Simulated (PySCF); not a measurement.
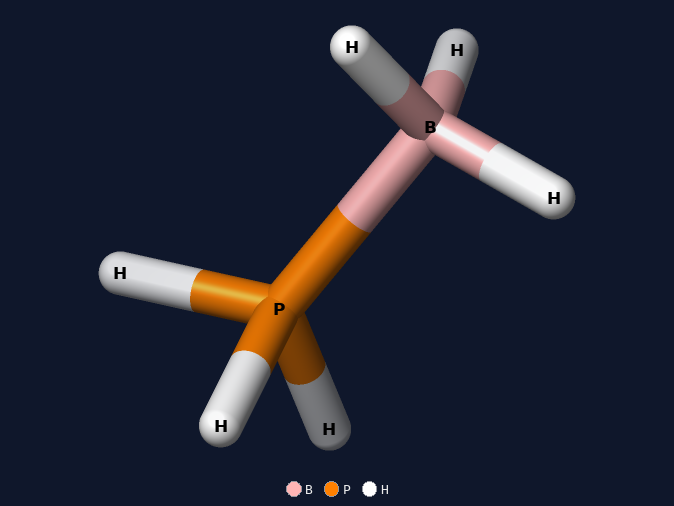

The geometry was computed by an optimisation with GFN2-xTB. No frequency run is at hand to confirm it as a minimum. Method: CAM-B3LYP/def2-SVPD, gas phase (PySCF 2.14.0). Excitations: vertical, linear response.

Computed properties:

The species is BH₆P (`[BH3-][PH3+]`).
- dipole moment: 4.09 D
- HOMO energy (Kohn–Sham orbital): −10.06 eV
- LUMO energy (Kohn–Sham orbital): 0.85 eV
- HOMO–LUMO gap: 10.91 eV
- mean static polarisability: 45.9 bohr³
- lowest vertical singlet excitation: 8.04 eV
- its oscillator strength: 0.011
- brightest of the 8 lowest singlets: 8.47 eV
- its oscillator strength: 0.08

The geometry is semi-empirical. Around B, P such bond lengths and angles can be off by a tenth of an ångström or more and by several degrees, and values that hang on the shape move with them.

Cost: the TDDFT CAM-B3LYP/def2-SVPD run behind this (8 atoms in its input) took 3.8 s on one thread (processor not recorded).
